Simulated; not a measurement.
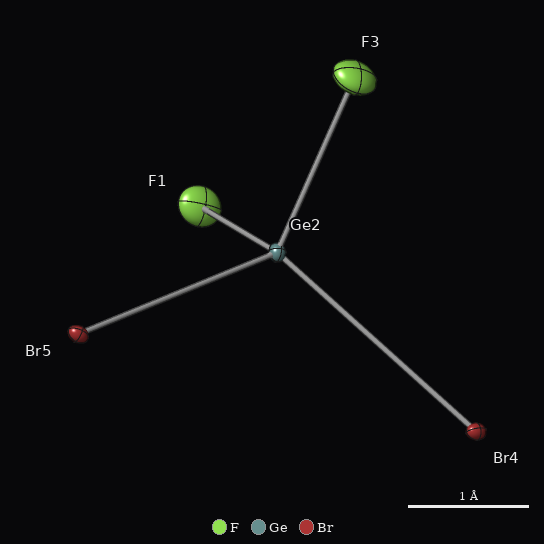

Displacement ellipsoids at the 50 % level, enlarged 2 times, from the internal vibrations of the free molecule (harmonic, no overall translation or rotation; no half-axis is drawn under 0.075 Å). Vibrations computed with RKS PBE0-D4/def2-TZVP. Temperature: 0 K (zero-point motion alone).

List U_eq and the three principal root-mean-square amplitudes for each kind of atom.

```json
{"atom": "F1, F3", "U_eq (Å²)": "0.0029", "rms amplitudes (Å)": "0.036, 0.056, 0.065"}
{"atom": "Ge2", "U_eq (Å²)": "0.00062", "rms amplitudes (Å)": "0.021, 0.025, 0.028"}
{"atom": "Br4, Br5", "U_eq (Å²)": "0.00049", "rms amplitudes (Å)": "0.013, 0.019, 0.030"}
```

A run of the PBE0-D4/def2-TZVP vibrational analysis behind this (5 atoms in its input) took 2.3 min of wall time on 4 threads of Arm Neoverse V1. The host was shared, and the program was a development build.
